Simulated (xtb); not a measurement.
# Geometry relaxation of MoN₂H₄O₂ (part 1 of 3)

MoN₂H₄O₂ (MoO2(NH2)2), computed with GFN2-xTB (xtb 6.7.1).

The geometry comes from this level: GFN2-xTB.

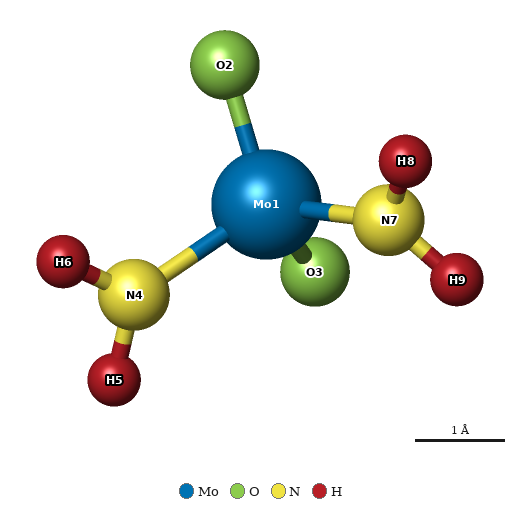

**Figure 1.** The input geometry (ball-and-stick view, seen at a tilt; atoms are numbered from 1 in the order of the input). Sticks mark near contacts. Bond lengths as drawn: H–N 1.02 Å, Mo–N 1.91 Å and Mo–O 1.64 Å.

### The input (struc.xyz)
```
9
MoO2(NH2)2
Mo     0.58689000     0.00092000     0.40379000
O      0.40024000     0.00378000     2.03185000
O      2.04312000    -0.00099000    -0.34680000
N     -0.34887000     1.53303000    -0.24494000
H     -0.11488000     2.06240000    -1.08483000
H     -1.05132000     2.06075000     0.27333000
N     -0.34893000    -1.53409000    -0.23785000
H     -1.05013000    -2.06124000     0.28278000
H     -0.11612000    -2.06456000    -1.07732000
```

Hardware: 1 thread of Intel Xeon @ 2.50GHz (Skylake/Cascade Lake), 128 GiB of memory available, shared host.

Command:
```bash
xtb struc.xyz --gfn 2 --ohess vtight > xtb.out
```

### The program's output
```
* xtb version 6.7.1
   ID    Z sym.   atoms
    1   42 Mo     1
    2    8 O      2, 3
    3    7 N      4, 7
    4    1 H      5, 6, 8, 9

           -------------------------------------------------
          |                Calculation Setup                |
           -------------------------------------------------

          program call               : xtb struc.xyz --gfn 2 --ohess vtight
          coordinate file            : struc.xyz
          omp threads                :                     1

           -------------------------------------------------
          |                 G F N 2 - x T B                 |
           -------------------------------------------------

      * Hamiltonian:
        H0-scaling (s, p, d)           1.850000    2.230000    2.230000
        zeta-weighting                 0.500000
      * Dispersion:
        s8                             2.700000
        a1                             0.520000
        a2                             5.000000
        s9                             5.000000
      * Repulsion:
        kExp                           1.500000    1.000000
        rExp                           1.000000
      * Coulomb:
        alpha                          2.000000
        third order                    shell-resolved
        anisotropic                    true
        a3                             3.000000
        a5                             4.000000
        cn-shift                       1.200000
        cn-exp                         4.000000
        max-rad                        5.000000

          ...................................................
          :                      SETUP                      :
          :.................................................:
          :  # basis functions                  30          :
          :  # atomic orbitals                  29          :
          :  # shells                           15          :
          :  # electrons                        32          :
          :  max. iterations                   250          :
          :  Hamiltonian                  GFN2-xTB          :
          :  restarted?                      false          :
          :  GBSA solvation                  false          :
          :  PC potential                    false          :
          :  electronic temp.          300.0000000     K    :
          :  accuracy                    1.0000000          :
          :  -> integral cutoff          0.2500000E+02      :
          :  -> integral neglect         0.1000000E-07      :
          :  -> SCF convergence          0.1000000E-05 Eh   :
          :  -> wf. convergence          0.1000000E-03 e    :
          :  Broyden damping             0.4000000          :
          :  net charge                          0          :
          :  unpaired electrons                  0          :
          ...................................................

 iter      E             dE          RMSdq      gap      omega  full diag
   1    -17.0402353 -0.170402E+02  0.181E+01    1.61       0.0  T
   2    -17.2197200 -0.179485E+00  0.296E+01    6.74       1.0  T
   3    -18.0285430 -0.808823E+00  0.124E+01    4.97       1.0  T
   4    -18.2710981 -0.242555E+00  0.205E+00    4.04       1.0  T
   5    -18.2713813 -0.283250E-03  0.933E-01    4.32       1.0  T
   6    -18.2743390 -0.295770E-02  0.171E+00    4.30       1.0  T
   7    -18.2748150 -0.475909E-03  0.734E-01    4.16       1.0  T
   8    -18.2755591 -0.744137E-03  0.113E-01    4.22       1.0  T
   9    -18.2755834 -0.243552E-04  0.807E-02    4.23       1.0  T
  10    -18.2755923 -0.887087E-05  0.196E-02    4.23       1.7  T
  11    -18.2755930 -0.634394E-06  0.866E-03    4.24       3.9  T
  12    -18.2755930 -0.395631E-07  0.245E-03    4.24      13.6  T
  13    -18.2755930 -0.801414E-08  0.104E-03    4.24      32.1  T
  14    -18.2755930 -0.123320E-08  0.510E-04    4.24      65.3  T
  15    -18.2755930 -0.262325E-09  0.442E-05    4.24     753.5  T

   *** convergence criteria satisfied after 15 iterations ***

         #    Occupation            Energy/Eh            Energy/eV
      -------------------------------------------------------------
         1        2.0000           -0.6619591             -18.0128
       ...           ...                  ...                  ...
        10        2.0000           -0.4531044             -12.3296
        11        2.0000           -0.4524687             -12.3123
        12        2.0000           -0.4524201             -12.3110
        13        2.0000           -0.4425867             -12.0434
        14        2.0000           -0.4294849             -11.6869
        15        2.0000           -0.4131038             -11.2411
        16        2.0000           -0.4120333             -11.2120 (HOMO)
        17                         -0.2563926              -6.9768 (LUMO)
        18                         -0.2201518              -5.9906
        19                         -0.1750468              -4.7633
        20                         -0.1628664              -4.4318
        21                         -0.1347309              -3.6662
       ...                                ...                  ...
        29                          0.6163368              16.7714
      -------------------------------------------------------------
                  HL-Gap            0.1556407 Eh            4.2352 eV
             Fermi-level           -0.3342130 Eh           -9.0944 eV

 SCC (total)                   0 d,  0 h,  0 min,  0.008 sec
 SCC setup                      ...        0 min,  0.000 sec (  1.107%)
 Dispersion                     ...        0 min,  0.000 sec (  0.521%)
 classical contributions        ...        0 min,  0.000 sec (  0.214%)
 integral evaluation            ...        0 min,  0.001 sec ( 12.292%)
 iterations                     ...        0 min,  0.004 sec ( 57.801%)
 molecular gradient             ...        0 min,  0.002 sec ( 26.426%)
 printout                       ...        0 min,  0.000 sec (  1.489%)

         :::::::::::::::::::::::::::::::::::::::::::::::::::::
         ::                     SUMMARY                     ::
         :::::::::::::::::::::::::::::::::::::::::::::::::::::
         :: total energy             -18.137596132493 Eh    ::
         :: gradient norm              0.000662221597 Eh/a0 ::
         :: HOMO-LUMO gap              4.235198591163 eV    ::
         ::.................................................::
         :: SCC energy               -18.275587037226 Eh    ::
         :: -> isotropic ES            0.135587636505 Eh    ::
         :: -> anisotropic ES          0.006277733072 Eh    ::
         :: -> anisotropic XC          0.002119958924 Eh    ::
         :: -> dispersion             -0.005653085306 Eh    ::
         :: repulsion energy           0.137990904734 Eh    ::
         :: add. restraining           0.000000000000 Eh    ::
         :: total charge              -0.000000000000 e     ::
         :::::::::::::::::::::::::::::::::::::::::::::::::::::

      -----------------------------------------------------------
     |                   =====================                   |
     |                        A N C O P T                        |
     |                   =====================                   |
     |               Approximate Normal Coordinate               |
     |                Rational Function Optimizer                |
      -----------------------------------------------------------
      -----------------------------------------------------------
     |                   =====================                   |
     |                        A N C O P T                        |
     |                   =====================                   |
     |               Approximate Normal Coordinate               |
     |                Rational Function Optimizer                |
      -----------------------------------------------------------

          ...................................................
          :                      SETUP                      :
          :.................................................:
          :   optimization level         verytight          :
          :   max. optcycles                   200          :
          :   ANC micro-cycles                  20          :
          :   degrees of freedom                21          :
          :.................................................:
          :   RF solver                   davidson          :
          :   write xtbopt.log                true          :
          :   linear?                        false          :
          :   energy convergence         0.1000000E-06 Eh   :
          :   grad. convergence          0.2000000E-03 Eh/α :
          :   maxmium RF displ.          1.0000000          :
          :   Hlow (freq-cutoff)         0.1000000E-01      :
          :   Hmax (freq-cutoff)         5.0000000          :
          :   S6 in model hess.         20.0000000          :
          ...................................................

generating ANC from exact Hessian ...
Using Lindh-Hessian (1995)
 Shifting diagonal of input Hessian by    6.0073570582641518E-003
 Lowest  eigenvalues of input Hessian
    0.000000    0.000000    0.000000    0.000000    0.000000    0.000000
    0.010000    0.017287    0.017758    0.032136    0.032184    0.033411
    0.060991    0.069814    0.072808    0.093106    0.100383    0.219725
 Highest eigenvalues
    1.044126    1.242443    1.274214    1.278399    1.297896    1.857616

........................................................................
.............................. CYCLE    1 ..............................
........................................................................

 iter      E             dE          RMSdq      gap      omega  full diag
   1    -18.2755930 -0.182756E+02  0.263E-05    4.24       0.0  T
   2    -18.2755930  0.294875E-12  0.261E-05    4.24    1279.4  T
   3    -18.2755930 -0.888178E-12  0.482E-06    4.24    6917.9  T
     SCC iter.                  ...        0 min,  0.001 sec
     gradient                   ...        0 min,  0.002 sec
 * total energy  :   -18.1375961 Eh     change       -0.2263079E-11 Eh
   gradient norm :     0.0006622 Eh/α   predicted     0.0000000E+00 (-100.00%)
   displ. norm   :     0.0038573 α      lambda       -0.7896772E-06
   maximum displ.:     0.0021559 α      in ANC's #7, #5, #8, ...

........................................................................
.............................. CYCLE    2 ..............................
........................................................................

 iter      E             dE          RMSdq      gap      omega  full diag
   1    -18.2757301 -0.182757E+02  0.965E-03    4.24       0.0  T
   2    -18.2757301  0.298015E-08  0.673E-03    4.24       5.0  T
   3    -18.2757302 -0.779077E-07  0.278E-03    4.24      12.0  T
   4    -18.2757302 -0.882774E-08  0.159E-03    4.24      20.9  T
   5    -18.2757302 -0.119399E-08  0.470E-04    4.24      70.9  T
   6    -18.2757302  0.262865E-10  0.184E-04    4.24     181.3  T
     SCC iter.                  ...        0 min,  0.002 sec
     gradient                   ...        0 min,  0.002 sec
 * total energy  :   -18.1375968 Eh     change       -0.6560811E-06 Eh
   gradient norm :     0.0001227 Eh/α   predicted    -0.3946347E-06 ( -39.85%)
   displ. norm   :     0.0024213 α      lambda       -0.1068453E-06
   maximum displ.:     0.0015699 α      in ANC's #5, #3, #1, ...

........................................................................
.............................. CYCLE    3 ..............................
........................................................................

 iter      E             dE          RMSdq      gap      omega  full diag
   1    -18.2757416 -0.182757E+02  0.358E-03    4.24       0.0  T
   2    -18.2757416 -0.431952E-08  0.211E-03    4.24      15.8  T
   3    -18.2757416 -0.558586E-09  0.184E-03    4.24      18.1  T
   4    -18.2757416 -0.153080E-08  0.501E-04    4.24      66.5  T
   5    -18.2757416 -0.345963E-10  0.173E-04    4.24     192.3  T
     SCC iter.                  ...        0 min,  0.002 sec
     gradient                   ...        0 min,  0.002 sec
 * total energy  :   -18.1375969 Eh     change       -0.1107492E-06 Eh
   gradient norm :     0.0000943 Eh/α   predicted    -0.5266278E-07 ( -52.45%)
   displ. norm   :     0.0027391 α      lambda       -0.5801646E-07
   maximum displ.:     0.0018812 α      in ANC's #5, #3, #2, ...

........................................................................
.............................. CYCLE    4 ..............................
........................................................................

 iter      E             dE          RMSdq      gap      omega  full diag
   1    -18.2757239 -0.182757E+02  0.333E-03    4.24       0.0  T
   2    -18.2757239 -0.244010E-08  0.293E-03    4.24      11.4  T
   3    -18.2757239 -0.373816E-08  0.895E-04    4.24      37.2  T
   4    -18.2757239 -0.133380E-09  0.490E-04    4.24      68.1  T
     SCC iter.                  ...        0 min,  0.001 sec
     gradient                   ...        0 min,  0.002 sec
 * total energy  :   -18.1375970 Eh     change       -0.5313061E-07 Eh
   gradient norm :     0.0000528 Eh/α   predicted    -0.2952761E-07 ( -44.42%)
   displ. norm   :     0.0008646 α      lambda       -0.8013371E-08
   maximum displ.:     0.0004893 α      in ANC's #5, #2, #3, ...

   *** GEOMETRY OPTIMIZATION CONVERGED AFTER 4 ITERATIONS ***

------------------------------------------------------------------------
 total energy gain   :        -0.0000008 Eh       -0.0005 kcal/mol
 total RMSD          :         0.0026236 a0        0.0014 Å
 total power (kW/mol):        -0.0005382 (step)   -0.0997 (real)
------------------------------------------------------------------------

 ANCopt (total)                0 d,  0 h,  0 min,  0.022 sec
 optimizer setup                ...        0 min,  0.000 sec (  0.294%)
 model hessian                  ...        0 min,  0.001 sec (  3.252%)
 ANC generation                 ...        0 min,  0.000 sec (  0.949%)
 coordinate transformation      ...        0 min,  0.000 sec (  0.237%)
 single point calculation       ...        0 min,  0.019 sec ( 86.880%)
 optimization log               ...        0 min,  0.000 sec (  1.369%)
 hessian update                 ...        0 min,  0.000 sec (  0.138%)
 rational function              ...        0 min,  0.000 sec (  1.522%)

================
 final structure:
================
9
 xtb: 6.7.1
Mo           0.58609097902787        0.00081641461070        0.40396818995626
O            0.40185227776155        0.00400796683870        2.03180244271546
O            2.04219699038629       -0.00060840691346       -0.34676442675135
N           -0.34958196072575        1.53254443159746       -0.24423661333850
H           -0.11438145357148        2.06076155484200       -1.08464502159144
H           -1.05111136392785        2.06252082375781        0.27308876671065
N           -0.34963591694897       -1.53348129818056       -0.23809726797869
H           -1.05071412652375       -2.06178373412944        0.28154166564736
H           -0.11471542547791       -2.06477775242319       -1.07664773536976

 Bond Distances (Angstroems)
 ---------------------------
Mo1-O2=1.6382        Mo1-O3=1.6382        Mo1-N4=1.9084        Mo1-N7=1.9084        O2-Mo1=1.6382        O3-Mo1=1.6382
N4-Mo1=1.9084        N4-H5=1.0201         N4-H6=1.0201         H5-N4=1.0201         H6-N4=1.0201         N7-Mo1=1.9084
N7-H8=1.0201         N7-H9=1.0201         H8-N7=1.0201         H9-N7=1.0201
 N  H  Rav=1.0201 sigma=0.0000  Rmin=1.0201  Rmax=1.0201     4
 Mo N  Rav=1.9084 sigma=0.0000  Rmin=1.9084  Rmax=1.9084     2
 Mo O  Rav=1.6382 sigma=0.0000  Rmin=1.6382  Rmax=1.6382     2

 selected bond angles (degree)
 --------------------
O3-Mo1-O2=123.73               N4-Mo1-O2=106.31               N4-Mo1-O3=106.31               N7-Mo1-O2=106.30
N7-Mo1-O3=106.32               N7-Mo1-N4=106.90               H5-N4-Mo1=125.62               H6-N4-Mo1=125.59
H6-N4-H5=107.90                H8-N7-Mo1=125.59               H9-N7-Mo1=125.62               H9-N7-H8=107.89

 selected dihedral angles (degree)
 ---------------------------------
H5-N4-Mo1-O2=150.64           H5-N4-Mo1-O3= 17.13           H5-N4-Mo1-N7=263.88           H6-N4-Mo1-O2=342.81
H6-N4-Mo1-O3=209.30           H6-N4-Mo1-N7= 96.05           H8-N7-Mo1-O2= 17.15           H8-N7-Mo1-O3=150.66
H8-N7-Mo1-N4=263.91           H9-N7-Mo1-O2=209.33           H9-N7-Mo1-O3=342.84           H9-N7-Mo1-N4= 96.09
           -------------------------------------------------
          |                Final Singlepoint                |
           -------------------------------------------------
```

Run time: the xtb run behind this (9 atoms in its input) needed 0.38 s of wall time on one thread of Intel Xeon Platinum 8259CL (Skylake/Cascade Lake). The machine was shared with other jobs, which can slow a run.
